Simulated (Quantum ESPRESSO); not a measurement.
# CuNi with and without spin polarisation

Does CuNi keep a moment from a parallel start?

Main program and level: Quantum ESPRESSO 7.5; PBE; plane waves with GBRV 1.5 PBE potentials, no spin-orbit coupling.

**1. Starting point**

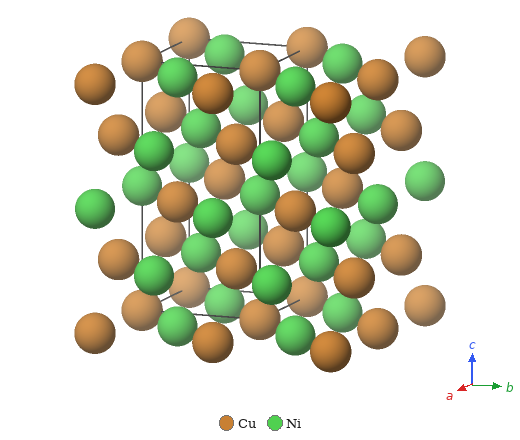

The starting structure, seen slightly off an axis (copper orange, nickel green). 2×2×1 cells are drawn. Some periodic images of atoms are drawn too.

The cell was typed by rule, not taken from a database of measured structures.

**2. Run 1 (ferro ++++)**

The signs are those of the starting moments on the seeded atoms, the atoms that are given a moment.

The input, pw.in:

```
&CONTROL
  calculation = 'scf'
  prefix = 'pwscf'
  outdir = './tmp'
  pseudo_dir = './pseudo'
  disk_io = 'nowf'
/
&SYSTEM
  ibrav = 0
  celldm(1) = 8
  nat = 8
  ntyp = 2
  ecutwfc = 40
  ecutrho = 280
  nbnd = 91
  occupations = 'smearing'
  smearing = 'fd'
  degauss = 0.00367493
  nspin = 2
  starting_magnetization(1) = 0
  starting_magnetization(2) = 0.0389
/
&ELECTRONS
  conv_thr = 1.6d-08
  electron_maxstep = 150
  mixing_beta = 0.3
/
ATOMIC_SPECIES
Cu     63.5460 cu_pbe_v1.2.uspp.F.UPF
Ni     58.6934 ni_pbe_v1.4.uspp.F.UPF
CELL_PARAMETERS alat
   0.8431721752315    0.0000000000000    0.0000000000000
   0.0000000000000    0.8431721752315    0.0000000000000
   0.0000000000000    0.0000000000000    1.6863443504629
ATOMIC_POSITIONS crystal
Cu      0.0000000000    0.0000000000    0.0000000000
Ni      0.5000000000    0.5000000000    0.0000000000
Cu      0.5000000000    0.0000000000    0.2500000000
Ni      0.0000000000    0.5000000000    0.2500000000
Ni      0.0000000000    0.0000000000    0.5000000000
Cu      0.5000000000    0.5000000000    0.5000000000
Cu      0.5000000000    0.0000000000    0.7500000000
Ni      0.0000000000    0.5000000000    0.7500000000
K_POINTS automatic
9 9 5 0 0 0
```

Command:

```bash
> OMP_NUM_THREADS=1 mpirun -n 4 pw.x -nk 4 -in pw.in > pw.out
```

Output:

```text
Program PWSCF v.7.5 starts

     Message from routine setup:
     using ibrav=0 with symmetry is DISCOURAGED, use correct ibrav instead

     K-points division:     npool     =       4
     Subspace diagonalization in iterative solution of the eigenvalue problem:

     G-vector sticks info
     --------------------
     sticks:   dense  smooth     PW     G-vecs:    dense   smooth      PW
     Sum        1005     577    177                48475    20959    3493

     Using Slab Decomposition

     bravais-lattice index     =            0
     lattice parameter (alat)  =       8.0000  a.u.
     unit-cell volume          =     613.8309 (a.u.)^3
     number of atoms/cell      =            8
     number of atomic types    =            2
     number of electrons       =       148.00
     number of Kohn-Sham states=           91
     kinetic-energy cutoff     =      40.0000  Ry
     charge density cutoff     =     280.0000  Ry
     scf convergence threshold =      1.6E-08
     mixing beta               =       0.3000
     number of iterations used =            8  plain     mixing
     Exchange-correlation=  SLA  PW   PBX  PBC
                           (   1   4   3   4   0   0   0)

     celldm(1)=   8.000000  celldm(2)=   0.000000  celldm(3)=   0.000000
     celldm(4)=   0.000000  celldm(5)=   0.000000  celldm(6)=   0.000000

     crystal axes: (cart. coord. in units of alat)
               a(1) = (   0.843172   0.000000   0.000000 )
               a(2) = (   0.000000   0.843172   0.000000 )
               a(3) = (   0.000000   0.000000   1.686344 )

     reciprocal axes: (cart. coord. in units 2 pi/alat)
               b(1) = (  1.185997  0.000000  0.000000 )
               b(2) = (  0.000000  1.185997  0.000000 )
               b(3) = (  0.000000  0.000000  0.592999 )

     PseudoPot. # 1 for Cu read from file:
     cu_pbe_v1.2.uspp.F.UPF
     Pseudo is Ultrasoft + core correction, Zval = 19.0
     Generated by new atomic code, or converted to UPF format
     Using radial grid of  867 points,  6 beta functions with:
                l(1) =   0
                l(2) =   0
                l(3) =   1
                l(4) =   1
                l(5) =   2
                l(6) =   2
     Q(r) pseudized with  8 coefficients,  rinner =    1.150   1.150   1.150
                                                       1.150   1.150

     PseudoPot. # 2 for Ni read from file:
     ni_pbe_v1.4.uspp.F.UPF
     Pseudo is Ultrasoft + core correction, Zval = 18.0
     Generated by new atomic code, or converted to UPF format
     Using radial grid of  865 points,  6 beta functions with:
                l(1) =   0
                l(2) =   0
                l(3) =   1
                l(4) =   1
                l(5) =   2
                l(6) =   2
     Q(r) pseudized with 10 coefficients,  rinner =    0.980   0.980   0.980
                                                       0.980   0.980

     atomic species   valence    mass     pseudopotential
     Cu               19.00    63.54600     Cu( 1.00)
     Ni               18.00    58.69340     Ni( 1.00)

     Starting magnetic structure
     atomic species   magnetization
     Cu              0.000
     Ni              0.039

     16 Sym. Ops., with inversion, found ( 8 have fractional translation)

   Cartesian axes

     site n.     atom                  positions (alat units)
         1        Cu     tau(   1) = (   0.0000000   0.0000000   0.0000000  )
         2        Ni     tau(   2) = (   0.4215861   0.4215861   0.0000000  )
         3        Cu     tau(   3) = (   0.4215861   0.0000000   0.4215861  )
         4        Ni     tau(   4) = (   0.0000000   0.4215861   0.4215861  )
         5        Ni     tau(   5) = (   0.0000000   0.0000000   0.8431722  )
         6        Cu     tau(   6) = (   0.4215861   0.4215861   0.8431722  )
         7        Cu     tau(   7) = (   0.4215861   0.0000000   1.2647583  )
         8        Ni     tau(   8) = (   0.0000000   0.4215861   1.2647583  )

     number of k points=    45  Fermi-Dirac smearing, width (Ry)=  0.0037
                       cart. coord. in units 2pi/alat
        k(    1) = (   0.0000000   0.0000000   0.0000000), wk =   0.0024691
        k(    2) = (   0.0000000   0.0000000   0.1185997), wk =   0.0049383
        k(    3) = (   0.0000000   0.0000000   0.2371995), wk =   0.0049383
        k(    4) = (   0.0000000   0.1317775   0.0000000), wk =   0.0098765
        k(    5) = (   0.0000000   0.1317775   0.1185997), wk =   0.0197531
        [... 40 further k-points ...]

     Dense  grid:    48475 G-vectors     FFT dimensions: (  36,  36,  72)

     Smooth grid:    20959 G-vectors     FFT dimensions: (  30,  30,  60)

     Check: negative core charge=   -0.000012
     Generating pointlists ...
     new r_m :   0.2459 (alat units)  1.9675 (a.u.) for type    1
     new r_m :   0.2459 (alat units)  1.9675 (a.u.) for type    2

     Initial potential from superposition of free atoms

     starting charge     136.0000, renormalised to     148.0000
     Starting wfcs are  104 randomized atomic wfcs

     Self-consistent Calculation

     iteration #  1     ecut=    40.00 Ry     beta= 0.30
     Davidson diagonalization with overlap
     ethr =  1.00E-02,  avg # of iterations =  3.1

     total energy              =   -2952.11037869 Ry
     estimated scf accuracy    <     145.19434562 Ry

     total magnetization       =     1.59 Bohr mag/cell
     absolute magnetization    =     1.71 Bohr mag/cell

     iteration #  2     ecut=    40.00 Ry     beta= 0.30
     Davidson diagonalization with overlap
     ethr =  1.00E-02,  avg # of iterations =  3.5

     total energy              =   -2985.11573798 Ry
     estimated scf accuracy    <      19.84230190 Ry

     total magnetization       =     0.08 Bohr mag/cell
     absolute magnetization    =     0.31 Bohr mag/cell

     iteration #  3     ecut=    40.00 Ry     beta= 0.30
     Davidson diagonalization with overlap
     ethr =  1.00E-02,  avg # of iterations =  2.1

     total energy              =   -2988.05271421 Ry
     estimated scf accuracy    <       2.43115860 Ry

     total magnetization       =     2.62 Bohr mag/cell
     absolute magnetization    =     2.77 Bohr mag/cell

     [... further iterations left out ...]

     iteration # 15     ecut=    40.00 Ry     beta= 0.30
     Davidson diagonalization with overlap
     ethr =  7.10E-10,  avg # of iterations =  2.0

     total energy              =   -2988.21657612 Ry
     estimated scf accuracy    <       0.00000039 Ry

     total magnetization       =     1.28 Bohr mag/cell
     absolute magnetization    =     1.54 Bohr mag/cell

     iteration # 16     ecut=    40.00 Ry     beta= 0.30
     Davidson diagonalization with overlap
     ethr =  2.61E-10,  avg # of iterations =  2.0

     total energy              =   -2988.21657626 Ry
     estimated scf accuracy    <       0.00000005 Ry

     total magnetization       =     1.28 Bohr mag/cell
     absolute magnetization    =     1.53 Bohr mag/cell

     iteration # 17     ecut=    40.00 Ry     beta= 0.30
     Davidson diagonalization with overlap
     ethr =  3.70E-11,  avg # of iterations =  2.1

     total energy              =   -2988.21657628 Ry
     estimated scf accuracy    <       0.00000002 Ry

     total magnetization       =     1.28 Bohr mag/cell
     absolute magnetization    =     1.53 Bohr mag/cell

     iteration # 18     ecut=    40.00 Ry     beta= 0.30
     Davidson diagonalization with overlap
     ethr =  1.45E-11,  avg # of iterations =  2.0

     Magnetic moment per site  (integrated on atomic sphere of radius R)
     atom   1 (R=0.246)  charge= 17.7773  magn=  0.0117
     atom   2 (R=0.246)  charge= 16.7548  magn=  0.3448
     atom   3 (R=0.246)  charge= 17.7742  magn=  0.0113
     atom   4 (R=0.246)  charge= 16.7614  magn=  0.3155
     atom   5 (R=0.246)  charge= 16.7548  magn=  0.3448
     atom   6 (R=0.246)  charge= 17.7773  magn=  0.0117
     atom   7 (R=0.246)  charge= 17.7742  magn=  0.0113
     atom   8 (R=0.246)  charge= 16.7614  magn=  0.3155

     End of self-consistent calculation

     [... lines left out ...]
     the Fermi energy is    16.6784 ev

!    total energy              =   -2988.21657629 Ry
     estimated scf accuracy    <          8.0E-09 Ry
     smearing contrib. (-TS)   =      -0.00490017 Ry
     internal energy E=F+TS    =   -2988.21167612 Ry

     The total energy is F=E-TS. E is the sum of the following terms:
     one-electron contribution =   -1842.84649075 Ry
     hartree contribution      =    1013.87357238 Ry
     xc contribution           =    -297.53096235 Ry
     ewald contribution        =   -1861.70779541 Ry

     total magnetization       =     1.28 Bohr mag/cell
     absolute magnetization    =     1.53 Bohr mag/cell

     convergence has been achieved in  18 iterations

=------------------------------------------------------------------------------=
   JOB DONE.
=------------------------------------------------------------------------------=
```

It took 3.4 min on 4 MPI ranks of Arm Neoverse V2, shared host; peak memory 0.84 GiB; 13 min of CPU time.

Spin moment in the atom's sphere by atom:

| atom | spin moment in the atom's sphere (μB) |
| --- | --- |
| Cu1 | 0.012 |
| Ni2 | 0.345 |
| Cu3 | 0.011 |
| Ni4 | 0.316 |
| Ni5 | 0.345 |
| Cu6 | 0.012 |
| Cu7 | 0.011 |
| Ni8 | 0.316 |

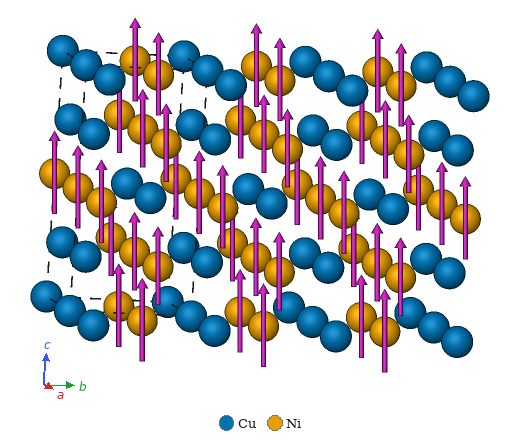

Spin moment in the atom's sphere as arrows, the longest 0.345 μB. Up and down stand for the sign. Arrows give size and sign along the axis of quantisation, drawn up and down the page. 2×3×1 cells are drawn. Some periodic images of atoms are drawn too.

Numbers from this step:

```yaml
smearing_term_ts: 0.06667 eV
magnetization: 1.281 μB
absolute_magnetization: 1.533 μB
final_state: ferromagnetic
```

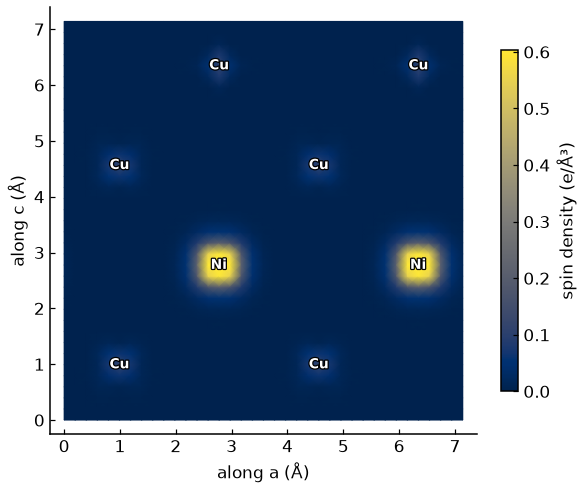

Spin density in the ac plane at fractional y = 0.000, with atoms of Cu and Ni within 0.2 Å of it. The map starts off the cell's origin, so that atoms lie inside it.

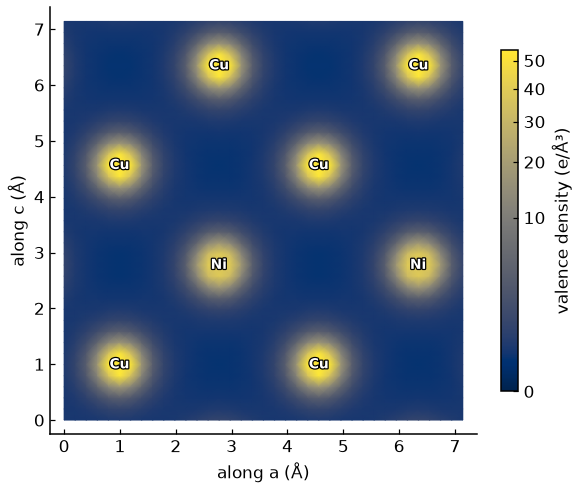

Valence density in the ac plane at fractional y = 0.000, with atoms of Cu and Ni within 0.2 Å of it. It is the smooth field of the valence electrons, not physical close to the nuclei. The map starts off the cell's origin, so that atoms lie inside it. The colour scale is stretched toward low values.

**3. Start 2: no spin polarisation**

pw.in, as its differences from that of step 2:

```diff
@@ -14,3 +14,3 @@
   ecutrho = 280
-  nbnd = 91
+  nbnd = 90
   occupations = 'smearing'
@@ -18,5 +18,2 @@
   degauss = 0.00367493
-  nspin = 2
-  starting_magnetization(1) = 0
-  starting_magnetization(2) = 0.0389
 /
```

Output:

```text
[banner, memory and clock lines left out]
Program PWSCF v.7.5 starts

     Message from routine setup:
     using ibrav=0 with symmetry is DISCOURAGED, use correct ibrav instead

     bravais-lattice index     =            0
     lattice parameter (alat)  =       8.0000  a.u.
     unit-cell volume          =     613.8309 (a.u.)^3
     number of atoms/cell      =            8
     number of atomic types    =            2
     number of electrons       =       148.00
     number of Kohn-Sham states=           90
     kinetic-energy cutoff     =      40.0000  Ry
     charge density cutoff     =     280.0000  Ry
     scf convergence threshold =      1.6E-08
     mixing beta               =       0.3000
     number of iterations used =            8  plain     mixing
     Exchange-correlation=  SLA  PW   PBX  PBC
                           (   1   4   3   4   0   0   0)

     celldm(1)=   8.000000  celldm(2)=   0.000000  celldm(3)=   0.000000
     celldm(4)=   0.000000  celldm(5)=   0.000000  celldm(6)=   0.000000

     crystal axes: (cart. coord. in units of alat)
               a(1) = (   0.843172   0.000000   0.000000 )
               a(2) = (   0.000000   0.843172   0.000000 )
               a(3) = (   0.000000   0.000000   1.686344 )

     reciprocal axes: (cart. coord. in units 2 pi/alat)
               b(1) = (  1.185997  0.000000  0.000000 )
               b(2) = (  0.000000  1.185997  0.000000 )
               b(3) = (  0.000000  0.000000  0.592999 )

     PseudoPot. # 1 for Cu read from file:
     cu_pbe_v1.2.uspp.F.UPF
     Pseudo is Ultrasoft + core correction, Zval = 19.0

     PseudoPot. # 2 for Ni read from file:
     ni_pbe_v1.4.uspp.F.UPF
     Pseudo is Ultrasoft + core correction, Zval = 18.0

     atomic species   valence    mass     pseudopotential
     Cu               19.00    63.54600     Cu( 1.00)
     Ni               18.00    58.69340     Ni( 1.00)

     16 Sym. Ops., with inversion, found ( 8 have fractional translation)

   Cartesian axes

     site n.     atom                  positions (alat units)
         1        Cu     tau(   1) = (   0.0000000   0.0000000   0.0000000  )
         2        Ni     tau(   2) = (   0.4215861   0.4215861   0.0000000  )
         3        Cu     tau(   3) = (   0.4215861   0.0000000   0.4215861  )
         4        Ni     tau(   4) = (   0.0000000   0.4215861   0.4215861  )
         5        Ni     tau(   5) = (   0.0000000   0.0000000   0.8431722  )
         6        Cu     tau(   6) = (   0.4215861   0.4215861   0.8431722  )
         7        Cu     tau(   7) = (   0.4215861   0.0000000   1.2647583  )
         8        Ni     tau(   8) = (   0.0000000   0.4215861   1.2647583  )

     number of k points=    45  Fermi-Dirac smearing, width (Ry)=  0.0037
                       cart. coord. in units 2pi/alat
        k(    1) = (   0.0000000   0.0000000   0.0000000), wk =   0.0049383
        k(    2) = (   0.0000000   0.0000000   0.1185997), wk =   0.0098765
        k(    3) = (   0.0000000   0.0000000   0.2371995), wk =   0.0098765
        k(    4) = (   0.0000000   0.1317775   0.0000000), wk =   0.0197531
        k(    5) = (   0.0000000   0.1317775   0.1185997), wk =   0.0395062
        [... 40 further k-points ...]

     Dense  grid:    48475 G-vectors     FFT dimensions: (  36,  36,  72)

     Smooth grid:    20959 G-vectors     FFT dimensions: (  30,  30,  60)

     Check: negative core charge=   -0.000012

     Initial potential from superposition of free atoms

     starting charge     136.0000, renormalised to     148.0000
     Starting wfcs are  104 randomized atomic wfcs

     Self-consistent Calculation

     iteration #  1     ecut=    40.00 Ry     beta= 0.30
     Davidson diagonalization with overlap
     ethr =  1.00E-02,  avg # of iterations =  3.1

     total energy              =   -2951.97750953 Ry
     estimated scf accuracy    <     145.46487616 Ry

     iteration #  2     ecut=    40.00 Ry     beta= 0.30
     Davidson diagonalization with overlap
     ethr =  1.00E-02,  avg # of iterations =  3.6

     total energy              =   -2985.11500551 Ry
     estimated scf accuracy    <      19.92818863 Ry

     [... further iterations left out ...]

     iteration # 13     ecut=    40.00 Ry     beta= 0.30
     Davidson diagonalization with overlap
     ethr =  2.40E-10,  avg # of iterations =  3.0

     total energy              =   -2988.21503193 Ry
     estimated scf accuracy    <       0.00000018 Ry

     iteration # 14     ecut=    40.00 Ry     beta= 0.30
     Davidson diagonalization with overlap
     ethr =  1.20E-10,  avg # of iterations =  2.0

     End of self-consistent calculation

     [... lines left out ...]
     the Fermi energy is    16.6351 ev

!    total energy              =   -2988.21503199 Ry
     estimated scf accuracy    <          7.6E-09 Ry
     smearing contrib. (-TS)   =      -0.00607662 Ry
     internal energy E=F+TS    =   -2988.20895536 Ry

     The total energy is F=E-TS. E is the sum of the following terms:
     one-electron contribution =   -1842.91170635 Ry
     hartree contribution      =    1013.93712051 Ry
     xc contribution           =    -297.52657411 Ry
     ewald contribution        =   -1861.70779541 Ry

     convergence has been achieved in  14 iterations
```

The job ended after 81 s (4 MPI ranks; peak memory 0.58 GiB; 5.4 min of CPU time).

Read from the output:

```
smearing term TS : 0.08268 eV
final state      : non-magnetic (no spin polarisation)
```

**4. The states side by side**

An order is kept where moments of 0.15 μB or more survive with the typed signs; meshes match where a doubled cell samples the same k points as the first cell.

Orders:

| start | final state | typed order kept | energy over the lowest (meV a seeded atom) | largest site moment (μB) | net moment (μB a cell of the first run) | mesh matched | CPU time (s) |
| --- | --- | --- | --- | --- | --- | --- | --- |
| ferro ++++ | ferromagnetic | yes | 0 | 0.3448 | 1.281 | yes | 807.4 |
| no spin polarisation | non-magnetic | - | 5.253 | 0 | 0 | yes | 323.4 |

**5. Summary of results**

* state found: ferromagnetic (from ferro ++++)
* largest site moment: 0.345 μB
* state without moments: 5.25 meV a seeded atom higher

**Reading.** At this level spin polarisation gains little. No opposed start was run, so this says nothing of the order that the crystal takes. The cell was built by rule and the atoms were not relaxed, which can move these energies.

[Logs and program files are shortened in this print: banners, set-up blocks, solver, clock and traceback lines can be left out without a mark of their own.]

[Logs are printed without paths, hosts, clocks, repeated set-up lines and the standing remarks that a program may print on its own settings, such as how far it seeks lower states.]

[Hosts, paths, dates, database ids (printed as entryN), source tags and the programs' standing remarks are cut or masked in the printed files.]

[Where a cell is said to come from a database of computed structures, the database is the Materials Project.]
